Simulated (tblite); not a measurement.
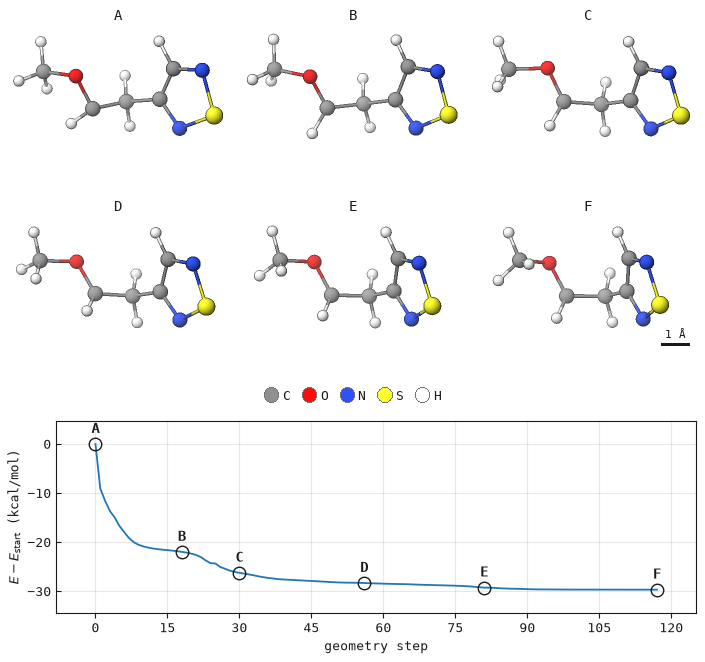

Frames of a relaxation of C5H7N2OS (multiplicity 2), marked on the history of the run. Style: ball-and-stick. Shown at a tilt.

Level of theory: GFN2-xTB geometry optimisation, gas phase (tblite). 

**Describe the path.**

An H atom moves most after the best rigid fit: 1.74 Å. By element the largest moves are H 1.74 Å, O 1.31 Å, S 1.02 Å, N 1.00 Å, C 0.93 Å. Among the contacts that change: N–S 1.704 → 1.633 Å, C–H 1.141 → 1.075 Å, C–C 1.352 → 1.417 Å, C–O 1.406 → 1.354 Å. Bond angles that change, for instance: O–C–H 105.6° → 118.5°, C–O–C 106.6° → 116.8°, C–C–H 111.6° → 120.2°. Among other motions, torsion angles change about C–O by about 35°. Over 117 geometry steps the energy falls by 29.7 kcal/mol. From step 0 to 18: an H atom moves most (0.53 Å), energy −22.0 kcal/mol. From step 18 to 30: the O atom moves most (0.55 Å), energy −4.27 kcal/mol. From step 30 to 56: the O atom moves most (0.49 Å), energy −2.08 kcal/mol. From step 56 to 81: an H atom moves most (0.58 Å), energy −0.93 kcal/mol. From step 81 to 117: an H atom moves most (0.54 Å), energy −0.42 kcal/mol.

The GFN2-xTB geometry optimisation behind this (16 atoms in its input) took 0.67 s of wall time on one thread of Arm Neoverse V2, with a peak memory of 0.18 GiB. The host was shared with other jobs, which can slow a run.
